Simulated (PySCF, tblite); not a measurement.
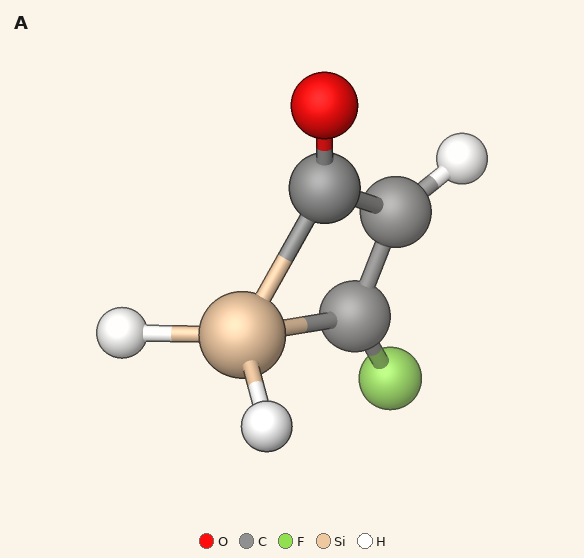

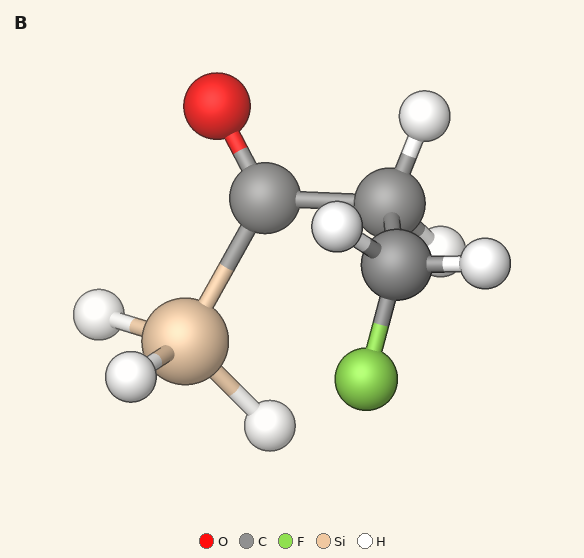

Two related species, optimised with GFN2-xTB; properties computed with PySCF 2.14.0. Both: charge 0, singlet.

### Identify both.

A is C3H3FOSi (O=C1C=C(F)[SiH2]1), B is C3H7FOSi (O=C([SiH3])CCF).

Compare them. With PBE0/pcSseg-1: dipole moment (D), HOMO–LUMO gap (eV), HOMO energy (Kohn–Sham orbital) (eV), shielding of Si (ppm), Hirshfeld charge of Si (e), IAO charge of Si (e). With GFN2-xTB: mean Si–C length (Å), mean Si–H length (Å).

```
                            quantity      A      B
                   dipole moment (D)   2.21   2.17
                  HOMO–LUMO gap (eV)   5.36   5.63
HOMO energy (Kohn–Sham orbital) (eV)  −6.96  −6.90
               shielding of Si (ppm)  380.1  435.3
          Hirshfeld charge of Si (e)   0.34   0.29
                IAO charge of Si (e)   0.65   0.54
                mean Si–C length (Å)  1.935  1.927
                mean Si–H length (Å)  1.457  1.460
```

Each is one conformer, and GFN2-xTB frequency runs at these geometries show minima.

The geometry is semi-empirical. Around Si such bond lengths and angles can be off by a tenth of an ångström or more and by several degrees, and values that hang on the shape move with them.

Wall-clock times with 9 to 13 atoms in the input: PBE0/pcSseg-1 NMR shielding in PySCF (2 runs), 28 to 42 s each. They ran on one thread of Intel Xeon at 2.5 GHz. The hosts were shared with other jobs.
